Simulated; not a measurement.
# The potential across Cu(111)-(2x2)-Te, top site

A slab of Cu(111)-(2x2)-Te, top site between vacuum on both sides (PBEsol, 12 × 12 k-points in the plane). The curve is the electrostatic potential energy of an electron, averaged over planes parallel to the surface; zero is the Fermi level.

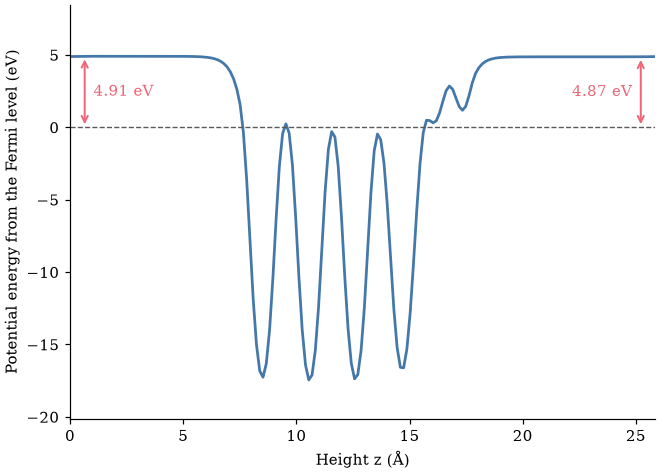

Away from the slab the potential is flat, and its height above the Fermi level is the work function: 4.87 eV on the upper face and 4.91 eV on the lower one. The difference of 0.04 eV is the step that the slab's dipole makes between its two sides. Near the atoms the curve depends on how their cores are smoothed; only its flat parts count here. With so few layers the work function can still change by about a tenth of an eV as the slab grows.

Unless a measurement is named, the values are calculated.

Cost of the run (SCF and DOS, PBEsol, Cu16Te, 17 atoms, k-mesh 12×12×1, cutoff 420 eV): 2.8 min of wall time on 4 threads of Arm Neoverse V1, shared host.
